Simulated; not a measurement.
# Run report: HgAuCl3, geometry relaxation (part 1 of 3)

The run: geometry relaxation of HgAuCl3 (R3c, 10 atoms in the cell). Method and program: DFT, PBEsol, plane waves, PAW, no spin polarisation.

The structure was built on a prototype by a generator; it need not be a known phase. Figures and captions count atoms from 1; the log counts them from 0 in places.

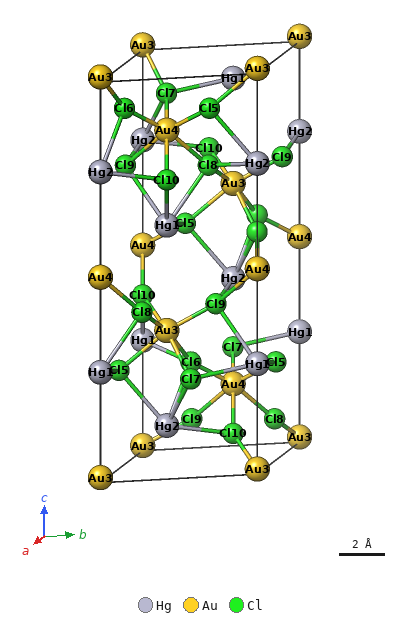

*The input geometry (ball-and-stick view of the cell 3 times as large as that of the calculation, set on its symmetry axes, seen slightly off an axis; atoms are numbered from 1 in the order of the input).*

Input file:
```yaml
crystal:
  lattice:
    - [3.68095804, 2.12520212, 6.18720206]
    - [-3.68095804, 2.12520212, 6.18720206]
    - [0.0, -4.25040424, 6.18720206]
  atoms:
    - { symbol: Hg, position: [0.72434211, 0.72434211, 0.72434211] }
    - { symbol: Hg, position: [0.22434211, 0.22434211, 0.22434211] }
    - { symbol: Au, position: [0.9870835, 0.9870835, 0.9870835] }
    - { symbol: Au, position: [0.4870835, 0.4870835, 0.4870835] }
    - { symbol: Cl, position: [0.75794767, 0.32719255, 0.17493517] }
    - { symbol: Cl, position: [0.17493517, 0.75794767, 0.32719255] }
    - { symbol: Cl, position: [0.32719255, 0.17493517, 0.75794767] }
    - { symbol: Cl, position: [0.82719255, 0.25794767, 0.67493517] }
    - { symbol: Cl, position: [0.25794767, 0.67493517, 0.82719255] }
    - { symbol: Cl, position: [0.67493517, 0.82719255, 0.25794767] }
kpoints:
  mp_grid: { grid: [4, 4, 4] }
hamiltonian:
  xc: pbesol
scf:
  occupations: { method: fermi_dirac, width: 0.03 }
relax:
  f_tol: 0.01
  cell: {}
  max_steps: 120
output:
  write_density: true
  write_potential: true
  elf: true
  volumetric_format: npy
```

Machine: 2 threads of AMD EPYC (Zen 3), 1656 GiB of memory available, shared host.

Launch command:
```bash
dft run input.yaml --threads 2 --pin off --max-ram 29491MiB --backend cpu --events-out ev --progress --plain --runs-dir out
```

Output:
```
Engine: dft, x86_64-unknown-linux-gnu
Pseudopotentials: kind: paw
Pseudopotential: Hg, paw, valence charge 20, recommended cutoff 420 eV (normal), Hg.paw
Pseudopotential: Au, paw, valence charge 19, recommended cutoff 420 eV (normal), Au.paw
Pseudopotential: Cl, paw, valence charge 7, recommended cutoff 420 eV (normal), Cl.paw
Functional definition: PBEsol
  exchange = pbesol_x
  correlation = pbesol_c
Crystal: 10 atoms, lattice volume = 290.407 Å³
Basis set: ecut = 420 eV, 5703 PW (Γ), exchange–correlation on 108×108×108 points (8 copies of the dense FFT grid, shifted against one another)
Bands: 72, of which v1, the nominal top of the filled ones, is band 60 counted from 1 (59 counted from 0)
Symmetry: 6 space group operations
Space group: R3c (ITA 161), of the structure as read, at distance tolerance 6.6e-5 Å
k-points: 13 of 64 (time reversal used)
Non-local potential: Hg, projectors of the file, l = 0: 3, l = 1: 2, l = 2: 2, l = 3: 1
Non-local potential: Au, projectors of the file, l = 0: 3, l = 1: 2, l = 2: 2, l = 3: 1
Non-local potential: Cl, projectors of the file, l = 0: 2, l = 1: 2, l = 2: 2
PAW form: soft (Blöchl's): semilocal exchange-correlation on the pseudo side does not see the compensation charge
PAW frozen core: Hg, regenerated for the run's functional, and the local potential with it (the file was generated under x = pbe(κ = 0.804, μ = 0.2195149727645171), c = pbe(β = 0.06672455060314922))
PAW frozen core: Au, regenerated for the run's functional, and the local potential with it (the file was generated under x = pbe(κ = 0.804, μ = 0.2195149727645171), c = pbe(β = 0.06672455060314922))
PAW frozen core: Cl, regenerated for the run's functional, and the local potential with it (the file was generated under x = pbe(κ = 0.804, μ = 0.2195149727645171), c = pbe(β = 0.06672455060314922))
PAW one-centre angular grid: Hg, 590 points (default); XC on 64 Gauss nodes
PAW one-centre angular grid: Au, 590 points (default); XC on 64 Gauss nodes
PAW one-centre angular grid: Cl, 110 points (default); XC on 64 Gauss nodes
Initial density: superposition of atomic densities (neutral atoms: chi_scale 0, normalization atom), corrected by the library's trained network
Initial wavefunctions: pseudopotential atomic-orbital guess
Functional: x = pbesol(κ = 0.804, μ = 0.12345679012345678), c = pbesol(β = 0.046)
SCF iter   1: F=—  HF=-59714.982875 eV  |F-HF|=—  |Δ(HF+E_count)|=         —  Δρ=5.54e-3  dr2=1.50e-1  ethr=1.77e-3  ⟨swp⟩=6.2  Hψ=3502  notcnv=0  defer=18
preconditioner: auto → LDOS  [metal: Δε(μ)=0.032 eV  Ē_g=9.325 eV  σ=0.030 eV  W_gap=0.26  n_scr=58 (ndim 8)  ℏωp=20.4 eV  f_vac=0.131  D(μ)=14.06/eV (n_scr^D=136)  β→1.0]
SCF iter   2: F=—  HF=-59714.962732 eV  |F-HF|=—  |Δ(HF+E_count)|=   2.01e-2  Δρ=3.22e-3  dr2=6.52e-2  ethr=1.25e-4  ⟨swp⟩=2.0  Hψ=1552  notcnv=0  defer=26
SCF iter   3: F=—  HF=-59714.956120 eV  |F-HF|=—  |Δ(HF+E_count)|=   6.61e-3  Δρ=2.37e-3  dr2=3.33e-2  ethr=5.43e-5  ⟨swp⟩=2.1  Hψ=1524  notcnv=0  defer=26
SCF iter   4: F=—  HF=-59714.949536 eV  |F-HF|=—  |Δ(HF+E_count)|=   6.58e-3  Δρ=1.42e-3  dr2=1.07e-2  ethr=2.78e-5  ⟨swp⟩=2.0  Hψ=1530  notcnv=0  defer=26
SCF iter   5: F=—  HF=-59714.947078 eV  |F-HF|=—  |Δ(HF+E_count)|=   2.46e-3  Δρ=5.40e-4  dr2=9.56e-4  ethr=8.94e-6  ⟨swp⟩=2.3  Hψ=1520  notcnv=0  defer=26
SCF iter   6: F=—  HF=-59714.946995 eV  |F-HF|=—  |Δ(HF+E_count)|=   8.38e-5  Δρ=2.05e-4  dr2=1.96e-4  ethr=7.97e-7  ⟨swp⟩=2.2  Hψ=1675  notcnv=0  defer=26
SCF iter   7: F=—  HF=-59714.946992 eV  |F-HF|=—  |Δ(HF+E_count)|=   2.32e-6  Δρ=8.36e-5  dr2=3.44e-5  ethr=1.63e-7  ⟨swp⟩=2.0  Hψ=1399  notcnv=0  defer=26
SCF iter   8: F=—  HF=-59714.946874 eV  |F-HF|=—  |Δ(HF+E_count)|=   1.18e-4  Δρ=3.21e-5  dr2=6.33e-6  ethr=2.87e-8  ⟨swp⟩=2.1  Hψ=1406  notcnv=0  defer=26
SCF iter   9: F=—  HF=-59714.946874 eV  |F-HF|=—  |Δ(HF+E_count)|=   2.83e-7  Δρ=1.03e-5  dr2=5.11e-7  ethr=5.27e-9  ⟨swp⟩=2.0  Hψ=1255  notcnv=0  defer=26
SCF iter  10: F=-59714.946873 eV  HF=-59714.946873 eV  |F-HF|=9.63e-9  |Δ(HF+E_count)|=   8.45e-8  Δρ=2.46e-6  dr2=2.27e-8  ethr=8.33e-11  ⟨swp⟩=6.2  Hψ=6135  notcnv=0
SCF 1 converged in 10 iterations: F = -59714.946873 eV  dr2 = 2.27e-8
  greatest PAW one-centre occupation: 1.001 electrons in one spin orbital (limit 2), on the Au atom at site 3 (counted from 0), in its partial waves of l = 0
relax step   1: F+E_penalty+E_count = -59714.94687347 eV  Δ(F+E_penalty+E_count) = +0.000e0 eV  max|allowed force component| = 5.779e-1 eV/Å  Δτ_max = 0.0000 Å  P = -5.653 GPa  Ω = 290.407 Å³  (10 SCF iters, dr2 threshold 1.00e-7 eV, accepted)
Crystal: 10 atoms, lattice volume = 249.539 Å³
Basis set: ecut = 420 eV, 4873 PW (Γ), exchange–correlation on 108×108×108 points (8 copies of the dense FFT grid, shifted against one another)
Initial density: handed on by an earlier stage of this run
Initial wavefunctions: those handed on with the density
iter 1 solved again at ethr=9.77e-4 eV; its pass at ethr=3.10e-3 eV (dr2=1.17e0 eV) is discarded
SCF iter   1: F=—  HF=-59716.452299 eV  |F-HF|=—  |Δ(HF+E_count)|=         —  Δρ=1.37e-2  dr2=1.17e0  ethr=9.77e-4  ⟨swp⟩=1.7  Hψ=4908  notcnv=0
preconditioner: auto → LDOS  [metal: Δε(μ)=0.024 eV  Ē_g=10.018 eV  σ=0.030 eV  W_gap=0.20  n_scr=58 (ndim 8)  ℏωp=22.1 eV  f_vac=0.069  D(μ)=11.86/eV (n_scr^D=112)  β→1.0]
SCF iter   2: F=—  HF=-59716.289765 eV  |F-HF|=—  |Δ(HF+E_count)|=   1.63e-1  Δρ=6.40e-3  dr2=1.97e-1  ethr=9.74e-4  ⟨swp⟩=2.0  Hψ=1078  notcnv=0
SCF iter   3: F=—  HF=-59716.277407 eV  |F-HF|=—  |Δ(HF+E_count)|=   1.24e-2  Δρ=4.86e-3  dr2=1.10e-1  ethr=1.64e-4  ⟨swp⟩=2.1  Hψ=1680  notcnv=0  defer=30
SCF iter   4: F=—  HF=-59716.256254 eV  |F-HF|=—  |Δ(HF+E_count)|=   2.12e-2  Δρ=2.18e-3  dr2=2.39e-2  ethr=9.13e-5  ⟨swp⟩=2.0  Hψ=1504  notcnv=0  defer=30
SCF iter   5: F=—  HF=-59716.251525 eV  |F-HF|=—  |Δ(HF+E_count)|=   4.73e-3  Δρ=1.17e-3  dr2=6.60e-3  ethr=1.99e-5  ⟨swp⟩=2.6  Hψ=1632  notcnv=0  defer=30
SCF iter   6: F=—  HF=-59716.249914 eV  |F-HF|=—  |Δ(HF+E_count)|=   1.61e-3  Δρ=4.95e-4  dr2=1.15e-3  ethr=5.50e-6  ⟨swp⟩=2.0  Hψ=1407  notcnv=0  defer=30
SCF iter   7: F=—  HF=-59716.249580 eV  |F-HF|=—  |Δ(HF+E_count)|=   3.34e-4  Δρ=1.09e-4  dr2=2.67e-5  ethr=9.58e-7  ⟨swp⟩=2.1  Hψ=1538  notcnv=0  defer=29
SCF iter   8: F=—  HF=-59716.249433 eV  |F-HF|=—  |Δ(HF+E_count)|=   1.47e-4  Δρ=2.48e-5  dr2=8.87e-7  ethr=8.33e-10  ⟨swp⟩=7.4  Hψ=6784  notcnv=0
SCF iter   9: F=-59716.249433 eV  HF=-59716.249433 eV  |F-HF|=1.91e-8  |Δ(HF+E_count)|=   3.40e-7  Δρ=4.97e-6  dr2=4.64e-8  ethr=7.39e-10  ⟨swp⟩=6.3  Hψ=6110  notcnv=0
SCF 2 converged in 9 iterations: F = -59716.249433 eV  dr2 = 4.64e-8
relax step   2: F+E_penalty+E_count = -59716.24943339 eV  Δ(F+E_penalty+E_count) = -1.303e0 eV  max|allowed force component| = 6.623e-1 eV/Å  Δτ_max = 0.1122 Å  P = -2.018 GPa  Ω = 249.539 Å³  energy of the carried Pulay correction = +3.444e-3 eV  (9 SCF iters, dr2 threshold 1.00e-6 eV, accepted)
[... from here on the SCF iterations and repeated set-up lines of each step are left out, up to the last step ...]
SCF 3 converged in 8 iterations: F = -59716.312245 eV  dr2 = 4.93e-7
relax step   3: F+E_penalty+E_count = -59716.31224529 eV  Δ(F+E_penalty+E_count) = -6.281e-2 eV  max|allowed force component| = 1.017e0 eV/Å  Δτ_max = 0.1784 Å  P = +5.272 GPa  Ω = 220.800 Å³  energy of the carried Pulay correction = +6.197e-3 eV  (8 SCF iters, dr2 threshold 1.00e-6 eV, accepted)
SCF 4 converged in 7 iterations: F = -59716.986977 eV  dr2 = 7.93e-7
relax step   4: F+E_penalty+E_count = -59716.98697702 eV  Δ(F+E_penalty+E_count) = -6.747e-1 eV  max|allowed force component| = 5.208e-1 eV/Å  Δτ_max = 0.1359 Å  P = +0.967 GPa  Ω = 233.196 Å³  energy of the carried Pulay correction = +4.972e-3 eV  (7 SCF iters, dr2 threshold 1.00e-6 eV, accepted)
SCF 5 converged in 7 iterations: F = -59717.342870 eV  dr2 = 3.85e-7
relax step   5: F+E_penalty+E_count = -59717.34286988 eV  Δ(F+E_penalty+E_count) = -3.559e-1 eV  max|allowed force component| = 1.326e-1 eV/Å  Δτ_max = 0.1951 Å  P = +0.957 GPa  Ω = 235.978 Å³  energy of the carried Pulay correction = +4.705e-3 eV  (7 SCF iters, dr2 threshold 1.00e-6 eV, accepted)
SCF 6 converged in 5 iterations: F = -59717.363988 eV  dr2 = 3.56e-7
relax step   6: F+E_penalty+E_count = -59717.36398802 eV  Δ(F+E_penalty+E_count) = -2.112e-2 eV  max|allowed force component| = 1.248e-1 eV/Å  Δτ_max = 0.0373 Å  P = +0.062 GPa  Ω = 239.172 Å³  energy of the carried Pulay correction = +4.402e-3 eV  (5 SCF iters, dr2 threshold 1.00e-6 eV, accepted)
SCF 7 converged in 6 iterations: F = -59717.373015 eV  dr2 = 4.79e-7
relax step   7: F+E_penalty+E_count = -59717.37301507 eV  Δ(F+E_penalty+E_count) = -9.027e-3 eV  max|allowed force component| = 1.124e-1 eV/Å  Δτ_max = 0.0627 Å  P = -0.288 GPa  Ω = 241.006 Å³  energy of the carried Pulay correction = +4.230e-3 eV  (6 SCF iters, dr2 threshold 9.74e-7 eV, accepted)
SCF 8 converged in 5 iterations: F = -59717.381032 eV  dr2 = 7.45e-7
relax step   8: F+E_penalty+E_count = -59717.38103237 eV  Δ(F+E_penalty+E_count) = -8.017e-3 eV  max|allowed force component| = 9.678e-2 eV/Å  Δτ_max = 0.0331 Å  P = -0.302 GPa  Ω = 240.528 Å³  energy of the carried Pulay correction = +4.275e-3 eV  (5 SCF iters, dr2 threshold 7.89e-7 eV, accepted)
SCF 9 converged in 6 iterations: F = -59717.389398 eV  dr2 = 2.37e-7
relax step   9: F+E_penalty+E_count = -59717.38939794 eV  Δ(F+E_penalty+E_count) = -8.366e-3 eV  max|allowed force component| = 9.477e-2 eV/Å  Δτ_max = 0.0350 Å  P = -0.422 GPa  Ω = 240.470 Å³  energy of the carried Pulay correction = +4.280e-3 eV  (6 SCF iters, dr2 threshold 5.85e-7 eV, accepted)
SCF 10 converged in 7 iterations: F = -59717.434110 eV  dr2 = 2.04e-7
relax step  10: F+E_penalty+E_count = -59717.43410970 eV  Δ(F+E_penalty+E_count) = -4.471e-2 eV  max|allowed force component| = 2.153e-1 eV/Å  Δτ_max = 0.1953 Å  P = -0.328 GPa  Ω = 238.240 Å³  energy of the carried Pulay correction = +4.490e-3 eV  (7 SCF iters, dr2 threshold 7.00e-7 eV, accepted)
SCF 11 converged in 7 iterations: F = -59717.383531 eV  dr2 = 1.47e-7
relax step  11: F+E_penalty+E_count = -59717.38353056 eV  Δ(F+E_penalty+E_count) = +5.058e-2 eV  max|allowed force component| = 3.390e-1 eV/Å  Δτ_max = 0.1941 Å  P = +2.160 GPa  Ω = 230.202 Å³  energy of the carried Pulay correction = +5.262e-3 eV  (7 SCF iters, dr2 threshold 1.00e-6 eV, rejected (line search))
SCF 12 converged in 11 iterations: F = -59717.479783 eV  dr2 = 1.06e-11
relax step  12: F+E_penalty+E_count = -59717.47978339 eV  Δ(F+E_penalty+E_count) = -4.567e-2 eV  max|allowed force component| = 2.309e-1 eV/Å  Δτ_max = 0.0970 Å  P = -0.285 GPa  Ω = 237.506 Å³  energy of the carried Pulay correction = +4.560e-3 eV  (11 SCF iters, accepted)
SCF 13 converged in 6 iterations: F = -59717.542057 eV  dr2 = 1.31e-7
relax step  13: F+E_penalty+E_count = -59717.54205680 eV  Δ(F+E_penalty+E_count) = -6.227e-2 eV  max|allowed force component| = 2.301e-1 eV/Å  Δτ_max = 0.0974 Å  P = +0.287 GPa  Ω = 235.660 Å³  energy of the carried Pulay correction = +4.735e-3 eV  (6 SCF iters, dr2 threshold 1.00e-6 eV, accepted)
SCF 14 converged in 6 iterations: F = -59717.633191 eV  dr2 = 3.30e-7
relax step  14: F+E_penalty+E_count = -59717.63319109 eV  Δ(F+E_penalty+E_count) = -9.113e-2 eV  max|allowed force component| = 2.844e-1 eV/Å  Δτ_max = 0.1463 Å  P = +0.381 GPa  Ω = 235.606 Å³  energy of the carried Pulay correction = +4.740e-3 eV  (6 SCF iters, dr2 threshold 1.00e-6 eV, accepted)
SCF 15 converged in 6 iterations: F = -59717.755724 eV  dr2 = 5.11e-7
relax step  15: F+E_penalty+E_count = -59717.75572402 eV  Δ(F+E_penalty+E_count) = -1.225e-1 eV  max|allowed force component| = 2.484e-1 eV/Å  Δτ_max = 0.1951 Å  P = +0.530 GPa  Ω = 235.694 Å³  energy of the carried Pulay correction = +4.732e-3 eV  (6 SCF iters, dr2 threshold 1.00e-6 eV, accepted)
SCF 16 converged in 6 iterations: F = -59717.870869 eV  dr2 = 7.30e-7
relax step  16: F+E_penalty+E_count = -59717.87086852 eV  Δ(F+E_penalty+E_count) = -1.151e-1 eV  max|allowed force component| = 6.507e-2 eV/Å  Δτ_max = 0.1936 Å  P = +0.384 GPa  Ω = 239.687 Å³  energy of the carried Pulay correction = +4.354e-3 eV  (6 SCF iters, dr2 threshold 1.00e-6 eV, accepted)
SCF 17 converged in 6 iterations: F = -59717.893401 eV  dr2 = 4.94e-7
relax step  17: F+E_penalty+E_count = -59717.89340073 eV  Δ(F+E_penalty+E_count) = -2.253e-2 eV  max|allowed force component| = 2.758e-2 eV/Å  Δτ_max = 0.1123 Å  P = -0.088 GPa  Ω = 242.550 Å³  energy of the carried Pulay correction = +4.086e-3 eV  (6 SCF iters, dr2 threshold 5.41e-7 eV, accepted)
SCF 18 converged in 7 iterations: F = -59717.895294 eV  dr2 = 5.03e-9
relax step  18: F+E_penalty+E_count = -59717.89529386 eV  Δ(F+E_penalty+E_count) = -1.893e-3 eV  max|allowed force component| = 8.951e-3 eV/Å  Δτ_max = 0.0356 Å  P = +0.072 GPa  Ω = 242.805 Å³  energy of the carried Pulay correction = +4.062e-3 eV  (7 SCF iters, dr2 threshold 6.28e-8 eV, accepted)
SCF 19 converged in 6 iterations: F = -59717.895583 eV  dr2 = 4.74e-9
relax step  19: F+E_penalty+E_count = -59717.89558262 eV  Δ(F+E_penalty+E_count) = -2.888e-4 eV  max|allowed force component| = 1.685e-3 eV/Å  Δτ_max = 0.0099 Å  P = -0.010 GPa  Ω = 242.956 Å³  energy of the carried Pulay correction = +4.048e-3 eV  (6 SCF iters, dr2 threshold 2.97e-8 eV, accepted)
Basis set: ecut = 420 eV, 4737 PW (Γ), exchange–correlation on 100×100×100 points (8 copies of the dense FFT grid, shifted against one another)
Initial wavefunctions: pseudopotential atomic-orbital guess (no wavefunctions were taken with the density)
iter 1 solved again at ethr=1.98e-7 eV; its pass at ethr=3.10e-3 eV (dr2=2.38e-4 eV) is discarded
SCF iter   1: F=—  HF=-59717.891230 eV  |F-HF|=—  |Δ(HF+E_count)|=         —  Δρ=2.50e-4  dr2=2.12e-5  ethr=1.98e-7  ⟨swp⟩=4.0  Hψ=6383  notcnv=0
SCF iter   2: F=—  HF=-59717.891262 eV  |F-HF|=—  |Δ(HF+E_count)|=   3.20e-5  Δρ=1.25e-4  dr2=4.86e-6  ethr=1.77e-8  ⟨swp⟩=2.0  Hψ=1315  notcnv=0
SCF iter   3: F=—  HF=-59717.891057 eV  |F-HF|=—  |Δ(HF+E_count)|=   2.05e-4  Δρ=1.80e-5  dr2=1.47e-7  ethr=4.05e-9  ⟨swp⟩=2.2  Hψ=1480  notcnv=0
SCF iter   4: F=—  HF=-59717.891057 eV  |F-HF|=—  |Δ(HF+E_count)|=   1.43e-7  Δρ=1.75e-6  dr2=3.29e-9  ethr=1.23e-10  ⟨swp⟩=2.0  Hψ=1687  notcnv=0
SCF iter   5: F=—  HF=-59717.891057 eV  |F-HF|=—  |Δ(HF+E_count)|=   1.41e-9  Δρ=6.59e-7  dr2=6.09e-10  ethr=2.74e-12  ⟨swp⟩=2.0  Hψ=1687  notcnv=0
SCF iter   6: F=-59717.891057 eV  HF=-59717.891057 eV  |F-HF|=2.91e-11  |Δ(HF+E_count)|=  4.37e-10  Δρ=1.46e-7  dr2=5.01e-11  ethr=1.00e-12  ⟨swp⟩=5.2  Hψ=4598  notcnv=0
SCF 20 converged in 6 iterations: F = -59717.891057 eV  dr2 = 5.01e-11
relax step  20: F+E_penalty+E_count = -59717.89105729 eV  Δ(F+E_penalty+E_count) = +4.525e-3 eV  max|allowed force component| = 1.568e-3 eV/Å  Δτ_max = 0.0000 Å  P = -0.010 GPa  Ω = 242.956 Å³  stress off target by 1.09e-2 GPa  SCF on the basis re-selected at this cell (its energy is not comparable with the rows above)  (6 SCF iters)
```

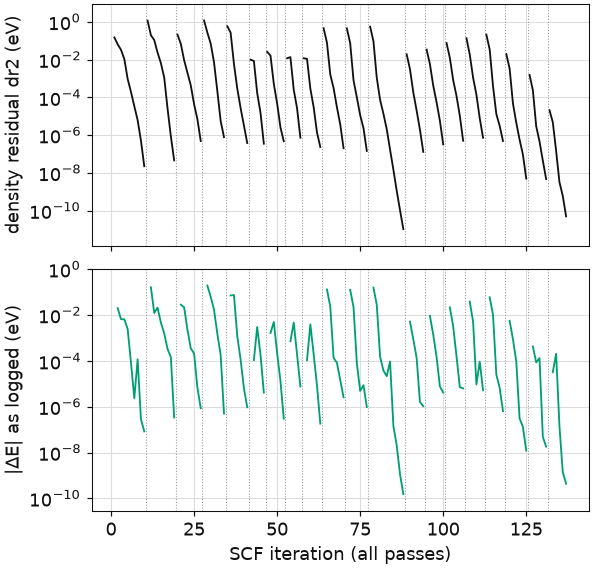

*Convergence of the self-consistent field: density residual dr2 and size of the energy change against the SCF iteration. The dotted lines part the SCF passes of the relaxation: geometry steps, rejected trials and re-solves on a re-selected basis.*

The 20 passes take 5 to 11 iterations each, 137 in all.

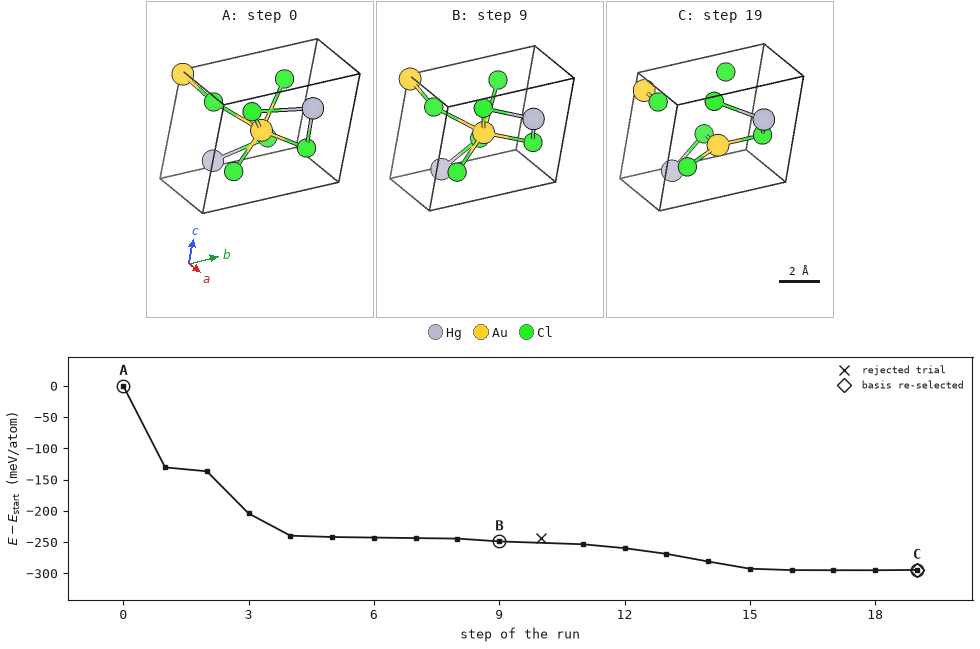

*Frames of the relaxation (ball-and-stick view of the reduced cell, seen slightly off an axis) above the curves, on which the letters mark them (the first geometry is step 0 here and step 1 in the log).*
